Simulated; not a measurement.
**Quasiparticle gap of TeMoS (2H monolayer)**

Wanted: the fundamental gap of TeMoS (2H monolayer) with a many-body correction, and what it costs.

Method: LDA, then G0W0 on it, plane waves, PAW.

## Step 1: The structure

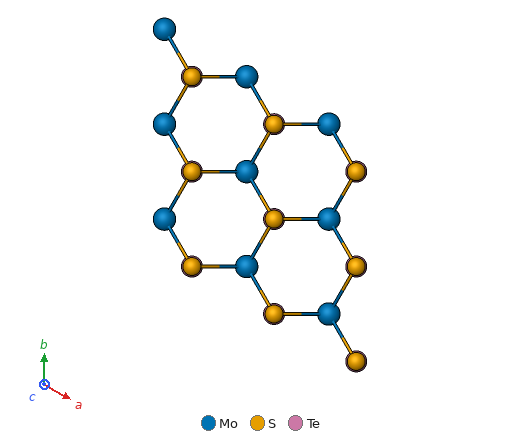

The cell as given, from above (molybdenum blue, sulfur orange, tellurium pink). 3×3×1 cells are drawn.

The cell holds 3 atoms: 1 Mo, 1 S and 1 Te. Cell: a = 3.293 Å, b = 3.293 Å, c = 29.900 Å, α = 90.0°, β = 90.0°, γ = 120.0°. Vacuum lies along c.

The structure was relaxed with LDA. The runs that relaxed it are not among those shown. Spin-orbit coupling is left out unless a step names it. The Coulomb interaction is cut off across the vacuum.

## Step 2: Bands along the symmetry lines

Levels along a band path, at the cheap level, show where the edges lie and whether the meshes to come will hold them.

This step: DFT, LDA, plane waves, PAW; PAW set soft_1.

The input, input.yaml:

```yaml
crystal:
  lattice:
    - [3.2925139257, 0.0, 0.0]
    - [-1.6462569628, 2.851400702, 0.0]
    - [0.0, 0.0, 29.9]
  atoms:
    - { symbol: Mo, position: [0.3333333333, 0.6666666667, 0.5071447089] }
    - { symbol: S, position: [0.6666666667, 0.3333333333, 0.5560503615] }
    - { symbol: Te, position: [0.6666666667, 0.3333333333, 0.4439496385] }
  periodic: [true, true, false]
kpoints:
  mp_grid: { grid: [6, 6, 1] }
  band_path:
    path:
      - [0, 0, 0]
      - [0.5, 0, 0]
      - [0.3333333333333, 0.3333333333333, 0]
      - [0, 0, 0]
    npoints: 10
hamiltonian:
  xc: lda
  pseudopotentials: { kind: paw, paw: { folder: soft_1 }, xc_functional: pbe }
scf:
  occupations: { method: fermi_dirac, width: 0.02 }
  n_extra_bands: 5
output:
  eigenvalues: true
  write_density: true
  write_potential: true
  elf: true
  volumetric_format: npy
```

Started as:

```bash
dft run input.yaml --threads 4 --pin off --max-ram 17510MiB --backend cpu --events-out ev --progress --plain --runs-dir out
```

Numbers of over 12 decimals in the logs are rounded to 6 here.

The program printed:

```text
scf.n_extra_bands = 5 over 18 filled bands (N_el = 36.0): the run solves 23 bands
Engine: dft, aarch64-unknown-linux-gnu
Pseudopotentials: kind: paw
Pseudopotential: Mo, paw, valence charge 14, recommended cutoff 420 eV (normal), soft_1/Mo.paw
Pseudopotential: S, paw, valence charge 6, recommended cutoff 420 eV (normal), soft_1/S.paw
Pseudopotential: Te, paw, valence charge 16, recommended cutoff 420 eV (normal), soft_1/Te.paw
Functional definition: SPW92
  exchange = slater_x
  correlation = pw_c
Crystal: 3 atoms, lattice volume = 280.709 Å³
Basis set: ecut = 420 eV, 5583 PW (Γ)
Bands: 23, of which v1, the nominal top of the filled ones, is band 18 counted from 1 (17 counted from 0)
Symmetry: 6 space group operations
Space group: P3m1 (ITA 156), of the structure as read, at distance tolerance 6.5e-5 Å
k-points: 7 of 36 (time reversal used)
Non-local potential: Mo, projectors of the file, l = 0: 3, l = 1: 2, l = 2: 2, l = 3: 1
Non-local potential: S, projectors of the file, l = 0: 2, l = 1: 2, l = 2: 1
Non-local potential: Te, projectors of the file, l = 0: 2, l = 1: 2, l = 2: 2, l = 3: 1
PAW form: soft (Blöchl's): semilocal exchange-correlation on the pseudo side does not see the compensation charge
PAW frozen core: Mo, regenerated for the run's functional, and the local potential with it (the file was generated under x = pbe(κ = 0.804, μ = 0.219515), c = pbe(β = 0.066725))
PAW frozen core: S, regenerated for the run's functional, and the local potential with it (the file was generated under x = pbe(κ = 0.804, μ = 0.219515), c = pbe(β = 0.066725))
PAW frozen core: Te, regenerated for the run's functional, and the local potential with it (the file was generated under x = pbe(κ = 0.804, μ = 0.219515), c = pbe(β = 0.066725))
PAW one-centre angular grid: Mo, 590 points (default); XC on 64 Gauss nodes
PAW one-centre angular grid: S, 110 points (default); XC on 64 Gauss nodes
PAW one-centre angular grid: Te, 590 points (default); XC on 64 Gauss nodes
Initial density: superposition of atomic densities (neutral atoms: chi_scale 0, normalization atom)
Initial wavefunctions: pseudopotential atomic-orbital guess
Functional: x = slater, c = lda
SCF iter   1: F=—  HF=-12542.453595 eV  |F-HF|=—  |Δ(HF+E_count)|=         —  Δρ=3.14e-2  dr2=4.95e0  ethr=3.10e-3  ⟨swp⟩=18.3  Hψ=1571  notcnv=0
preconditioner: auto → Resta (q_TF=auto, 1.937 Å⁻¹)  ε∞=2.1  [insulator: Δε(μ)=1.615 eV  Ē_g=8.802 eV  σ=0.020 eV  W_gap=1.00  n_scr=18 (ndim 8)  ℏωp=9.4 eV  f_vac=0.748  D(μ)=0.00/eV (n_scr^D=0)  ε∞_Penn≈2.1  vacuum switching on, ρ_ref=5.6e-3 e/Å³]
SCF iter   2: F=—  HF=-12541.999223 eV  |F-HF|=—  |Δ(HF+E_count)|=   4.54e-1  Δρ=2.14e-2  dr2=6.93e0  ethr=3.10e-3  ⟨swp⟩=4.7  Hψ=489  notcnv=0  defer=7
SCF iter   3: F=—  HF=-12541.375023 eV  |F-HF|=—  |Δ(HF+E_count)|=   6.24e-1  Δρ=9.31e-3  dr2=8.36e-1  ethr=3.10e-3  ⟨swp⟩=5.3  Hψ=406  notcnv=0  defer=4
SCF iter   4: F=—  HF=-12541.314254 eV  |F-HF|=—  |Δ(HF+E_count)|=   6.08e-2  Δρ=7.21e-3  dr2=3.77e-1  ethr=2.32e-3  ⟨swp⟩=3.3  Hψ=267  notcnv=0  defer=5
SCF iter   5: F=—  HF=-12541.271874 eV  |F-HF|=—  |Δ(HF+E_count)|=   4.24e-2  Δρ=2.57e-3  dr2=1.38e-2  ethr=1.05e-3  ⟨swp⟩=2.1  Hψ=218  notcnv=0  defer=5
SCF iter   6: F=—  HF=-12541.276053 eV  |F-HF|=—  |Δ(HF+E_count)|=   4.18e-3  Δρ=1.27e-3  dr2=6.07e-3  ethr=3.84e-5  ⟨swp⟩=3.0  Hψ=388  notcnv=0  defer=7
SCF iter   7: F=—  HF=-12541.274835 eV  |F-HF|=—  |Δ(HF+E_count)|=   1.22e-3  Δρ=3.33e-4  dr2=4.52e-4  ethr=1.69e-5  ⟨swp⟩=3.1  Hψ=337  notcnv=0  defer=7
SCF iter   8: F=—  HF=-12541.274812 eV  |F-HF|=—  |Δ(HF+E_count)|=   2.31e-5  Δρ=2.36e-4  dr2=2.13e-4  ethr=1.26e-6  ⟨swp⟩=2.9  Hψ=303  notcnv=0  defer=7
SCF iter   9: F=—  HF=-12541.274766 eV  |F-HF|=—  |Δ(HF+E_count)|=   4.59e-5  Δρ=9.15e-5  dr2=3.74e-5  ethr=5.90e-7  ⟨swp⟩=3.0  Hψ=285  notcnv=0  defer=7
SCF iter  10: F=—  HF=-12541.274643 eV  |F-HF|=—  |Δ(HF+E_count)|=   1.23e-4  Δρ=1.15e-5  dr2=4.25e-7  ethr=1.04e-7  ⟨swp⟩=4.1  Hψ=370  notcnv=0  defer=7
SCF iter  11: F=-12541.274643 eV  HF=-12541.274643 eV  |F-HF|=1.58e-8  |Δ(HF+E_count)|=   3.44e-8  Δρ=2.78e-6  dr2=3.14e-8  ethr=2.78e-10  ⟨swp⟩=16.9  Hψ=797  notcnv=0
SCF 1 converged in 11 iterations: F = -12541.274643 eV  dr2 = 3.14e-8
  greatest PAW one-centre occupation: 0.999 electrons in one spin orbital (limit 2), on the Te atom at site 2 (counted from 0), in its partial waves of l = 2
NSCF: frozen V_eff on 31 k-points
WARN: The output density's exchange-correlation potential varies sharply where the density is thin. Do not read a vacuum level from v_tot or v_xc, or from such a field of the output density. On a cell that repeats whose density bears no net charge and no dipole along the vacuum's axis use v_es (v_loc + v_h of the components); under efield.dipole_correction with no amplitude use v_es + v_field, which holds any externa [...]
SCF converged after 11 iterations
Free energy (F): -12541.274643 eV
Harris-Foulkes:  -12541.274643 eV  (|F-HF|=1.58e-8)
Internal energy: -12541.274643 eV  (E = F + TS)
E sigma→0 (E₀):  -12541.274643 eV
Fermi energy:    -4.821463 eV
--- Per-component energies (eV) ---
  E_band       = -981.584637
  E_kinetic    = 705.311120
  E_local      = -76360.421616  (includes V_loc(G=0)·N_el)
  E_nonlocal   = 261.901173
  E_hartree    = 37695.791397
  E_xc         = -386.471734
  E_vxc        = -406.276819  (∫ρ·V_xc dr)
  E_paw        = -8196.779597  (= ΣΔE_a)
  E_vpaw       = -573.675139  (= ΣTr[D̂ρ^β])
  E_aug_tail   = 0.000116  (compensation charges beyond the density's cutoff)
  E_ewald      = 33738.089843
  E_core_change = 1.304655  (= ΣΔE_core)
  E_smearing   = -0.000000  (= −TS)
  E_closure    = 0.000000  (closes the sum)
  Σ components = -12541.274643   (vs F -12541.274643, Δ=0.00e0)
--- Band table (eV; the first three rows and the last of 7) ---
  k-point 0: bands = [... 14 lower, -8.0668, -6.3714, -6.3714, -5.4144, -2.6782 (-2.6782°), -2.6782 (-2.6782°), -1.5150, -1.5150, ... 1 higher]
  k-point 1: bands = [... 14 lower, -8.0065, -6.8915, -6.5954, -5.6182, -3.3912, -2.8687, -2.7036, -1.7929, ... 1 higher]
  k-point 2: bands = [... 14 lower, -8.2889, -7.4460, -6.3550, -6.2495, -3.9777, -3.4301, -2.2774, -1.4932, ... 1 higher]
  k-point 6: bands = [... 14 lower, -8.8498, -8.6263, -7.4984, -5.7700, -4.1915, -3.2022, -2.3560, -0.9400, ... 1 higher]
  ° read free of the cell's end (the report's vacuum.weakly_bound_levels)
```

Run time: 3.3 s. Hardware: 4 threads of Arm Neoverse V2, shared host; peak memory 0.51 GiB; 12 s of CPU time.

Reading the cycles: dr2 is the Hartree energy of the density residual (eV), the measure of convergence; HF is the Harris–Foulkes estimate of the energy, which meets the free energy F at convergence.

This step gave:

```
filled bands                    : 18
gap                             : 1.191 eV
valence top at                  : k = (0.050, 0.000, 0.000)
conduction bottom at            : k = (0.200, 0.200, 0.000)
least direct gap                : 1.579 eV
cell height                     : 29.9 Å
thickness between outer atoms   : 3.352 Å
ionisation potential (top face) : 6.135 eV
electron affinity (top face)    : 4.944 eV
```

The gap is indirect, with the least direct gap 0.39 eV higher.

Electronic bands along the path, in eV, zero at the top of the highest nominally filled band:

| point | band 15 | band 16 | band 17 | band 18 | band 19 | band 20 | band 21 | band 22 |
| --- | --- | --- | --- | --- | --- | --- | --- | --- |
| Γ | -2.65 | -0.96 | -0.96 | 0.00 | 2.74 | 2.74 | 3.90 | 3.90 |
| M | -3.10 | -2.07 | -0.76 | -0.50 | 1.80 | 1.88 | 3.31 | 4.00 |
| K | -3.44 | -3.21 | -2.08 | -0.36 | 1.22 | 2.21 | 3.06 | 4.47 |
| Γ | -2.65 | -0.96 | -0.96 | 0.00 | 2.74 | 2.74 | 3.90 | 3.90 |

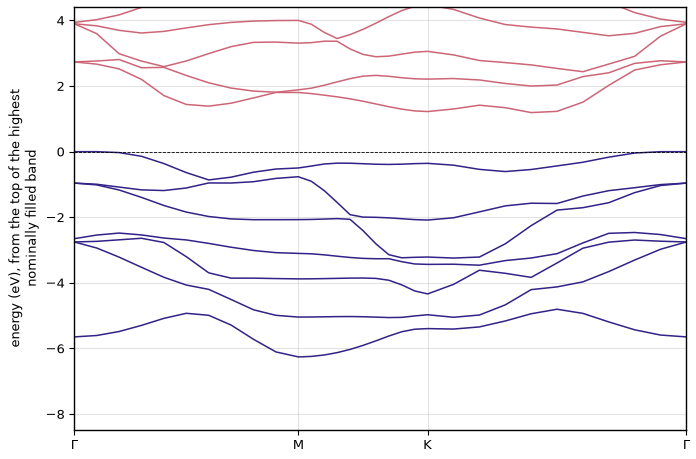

Electronic bands along the path; lines of filled and empty bands in two colours.

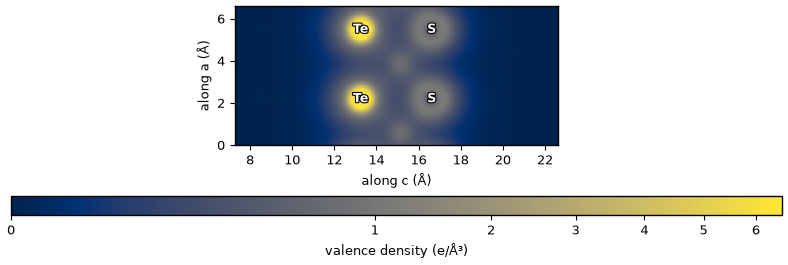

Valence density in the ca plane at fractional y = 0.333, with atoms of S and Te within 0.2 Å of it. It is the smooth field of the valence electrons, not physical close to the nuclei. The colour scale is stretched toward low values. The far vacuum is left out of the map.

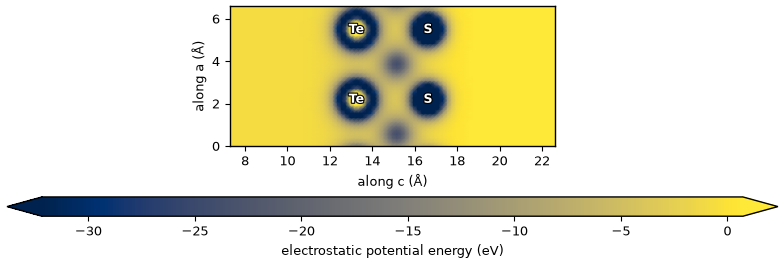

Electrostatic potential energy in the ca plane at fractional y = 0.333, with atoms of S and Te within 0.2 Å of it. With pseudopotentials it is smooth inside the atoms' cores, unlike the true potential. The far vacuum is left out of the map.

## Step 3: One-shot GW

G0W0 replaces the xc potential by the self-energy, built once from these orbitals. Only a window of levels is corrected, while the sums run over the empty bands that the input names. This step takes PAW set soft_1 files.

This step: G0W0 on LDA, plane waves, PAW; PAW set soft_1.

input.yaml, the sections that differ from step 2:

```yaml
kpoints:
  mp_grid: { grid: [6, 6, 1] }
scf:
  occupations: { method: fixed }
  convergence: { dr2_threshold: 1.0e-10 }
gw:
  n_empty_bands: 414
  ecut_chi: 75.0
  qp_bands: [v2, c2]
  qp_kpoints: band_edges
  screening: { model: contour_deformation }
# crystal, hamiltonian: as in step 2
# output: removed
```

The program printed:

```text
[...]
Crystal: 3 atoms, lattice volume = 280.709 Å³
Basis set: ecut = 420 eV, 5583 PW (Γ)
Bands: 22, of which v1, the nominal top of the filled ones, is band 18 counted from 1 (17 counted from 0)
Symmetry: 6 space group operations
[...]
k-points: 7 of 36 (time reversal used)
[...]
SCF iter   1: F=—  HF=-12542.450780 eV  |F-HF|=—  |Δ(HF+E_count)|=         —  Δρ=3.14e-2  dr2=4.94e0  ethr=3.10e-3  ⟨swp⟩=7.4  Hψ=932  notcnv=0  defer=13
[...]
SCF iter  15: F=-12541.274643 eV  HF=-12541.274643 eV  |F-HF|=6.55e-11  |Δ(HF+E_count)|=  7.28e-11  Δρ=7.08e-8  dr2=1.91e-11  ethr=1.00e-12  ⟨swp⟩=10.9  Hψ=996  notcnv=0
SCF 1 converged in 15 iterations: F = -12541.274643 eV  dr2 = 1.91e-11
[...]
NSCF: frozen V_eff on 7 k-points
G₀W₀ screening: q 1/7
[... further progress lines ...]
SCF converged after 15 iterations
Free energy (F): -12541.274643 eV
[...]
Internal energy: -12541.274643 eV  (E = F + TS)
E sigma→0 (E₀):  -12541.274643 eV
Fermi energy:    -5.414084 eV
[...]
--- Band table (eV; the first three rows and the last of 7) ---
  k-point 0: bands = [... 14 lower, -8.0665, -6.3711, -6.3711, -5.4141, -2.6779, -2.6779, -1.5147, -1.5147]
  k-point 1: bands = [... 14 lower, -8.0061, -6.8912, -6.5951, -5.6178, -3.3909, -2.8684, -2.7032, -1.7926]
  k-point 2: bands = [... 14 lower, -8.2885, -7.4456, -6.3547, -6.2492, -3.9774, -3.4298, -2.2771, -1.4928]
  k-point 6: bands = [... 14 lower, -8.8494, -8.6260, -7.4980, -5.7697, -4.1912, -3.2019, -2.3557, -0.9397]
--- G₀W₀: contour deformation, 7 samples at zero and on the imaginary axis and 1 off it, 36 q-points, 414 empty bands' worth ---
  eigenvalues of the whole cell's RPA ε∞ on this k-mesh (on a slab, of 1 + 4πα/V) = 1.1843, 4.8082, 4.8082; static W/v taken at q = 0 is 0.419021
  gw.qp_kpoints: band_edges: 7 of 7 stored k-points solved, in 1 pass; an edge of the gap read off the rows below is read off those points alone
    ik  band        ε_KS         Σx   Σc(E_QP)       V_xc       Z   E_QP_lin       E_QP  E_QP is
     0    17     -6.3711   -20.0643     0.9155   -19.4243  0.7073    -6.0977    -6.0956  root
     0    18     -5.4141   -17.8938     0.8134   -17.1609  0.7080    -5.3337    -5.3335  root
     0    19     -2.6779   -13.7851    -4.0623   -18.5865  0.6977    -1.9145    -1.9388  root
     0    20     -2.6779   -13.7851    -4.0623   -18.5865  0.6977    -1.9145    -1.9388  root
     1    17     -6.5951   -19.6865     1.0647   -18.8528  0.7034    -6.3659    -6.3640  root
     1    18     -5.6178   -18.4687     1.0624   -17.4818  0.7059    -5.5425    -5.5423  root
     1    19     -3.3909   -12.8640    -3.7609   -17.3550  0.7221    -2.6366    -2.6607  root
     1    20     -2.8684   -13.4296    -4.1969   -18.4071  0.7048    -2.0633    -2.0878  root
     2    17     -6.3547   -18.3620     1.3475   -17.0777  0.6954    -6.2915    -6.2913  root
     2    18     -6.2492   -18.7663     1.0932   -17.7788  0.7171    -6.1438    -6.1435  root
     2    19     -3.9774   -13.6032    -3.8337   -18.2044  0.7144    -3.1863    -3.2098  root
     2    20     -3.4298   -14.8680    -3.9311   -19.5967  0.7037    -2.6033    -2.6321  root
     3    17     -6.1781   -17.7577     1.2100   -16.5504  0.7066    -6.1755    -6.1755  root
     3    18     -5.9109   -17.7201     1.1200   -16.5877  0.7302    -5.9233    -5.9233  root
     3    19     -3.6096   -16.3363    -4.2572   -21.5101  0.6942    -2.6531    -2.6930  root
     3    20     -3.5290   -14.0710    -4.2897   -19.1363  0.6983    -2.7196    -2.7534  root
     4    17     -6.9938   -17.9303     1.5320   -16.3487  0.7101    -7.0435    -7.0433  root
     4    18     -5.8481   -18.8211     1.1449   -17.7736  0.7086    -5.7509    -5.7506  root
     4    19     -4.1848   -13.4930    -3.5176   -17.7658  0.7226    -3.4098    -3.4296  root
     4    20     -3.3824   -14.2846    -4.1301   -19.2084  0.7039    -2.5579    -2.5886  root
     5    17     -7.2692   -18.3000     2.0507   -16.1334  0.6993    -7.3856    -7.3851  root
     5    18     -5.8975   -18.4220     0.7754   -17.8047  0.7096    -5.7401    -5.7394  root
     5    19     -3.9134   -14.2806    -3.8051   -18.8583  0.7086    -3.1164    -3.1408  root
     5    20     -3.2902   -15.6478    -4.4414   -20.9536  0.6897    -2.3851    -2.4258  root
     6    17     -7.4980   -19.0781     2.2023   -16.8125  0.6924    -7.5616    -7.5614  root
     6    18     -5.7697   -18.3761     0.3702   -18.2429  0.7100    -5.5339    -5.5326  root
     6    19     -4.1912   -15.5984    -3.8272   -20.2770  0.7022    -3.3115    -3.3398  root
     6    20     -3.2019   -13.3605    -4.0162   -18.1537  0.7125    -2.3980    -2.4249  root
```

Run time: 2.6 min. Hardware: 4 threads; peak memory 3.7 GiB; 9.9 min of CPU time.

Numbers from this step:

| Property | Result |
| --- | --- |
| bands summed | 432 |
| plane waves in the screening matrix | 421 |
| q-points in the mesh | 36 |
| G0W0 gap on the mesh | 1.904 eV |
| k of the valence top | 0, 0, 0 |
| k of the conduction bottom | 0.1667, 0.1667, 0 |
| starting gap on the mesh | 1.223 eV |
| Z at the valence top | 0.7080 |
| Z at the conduction bottom | 0.7226 |
| least direct G0W0 gap on the computed points | 2.193 eV |

The gap on the mesh goes from 1.22 eV to 1.90 eV, a correction of +0.68 eV. Between the two edge states, bare exchange in place of the xc potential would open the gap by 5.01 eV, and correlation takes back 4.33 eV. The start differs from the 1.19 eV found before because this mesh misses an edge.

(Part 1 of 2 ends here.)

[Paths, hosts, dates, memory and timing lines, banners, echoed tables and standing remarks are left out of the program output.]

[Logs are printed without paths, hosts, clocks, repeated set-up lines and the standing remarks that a program may print on its own settings, such as how far it seeks lower states.]

[Runs of the session that timed out or met a known fault of the program may be left out.]

[Cells called generated may have been cut or substituted from an entry of the Crystallography Open Database or the Materials Project.]

[Hosts, paths, dates, database ids (printed as entryN), source tags and the programs' standing remarks are cut or masked in the printed files.]
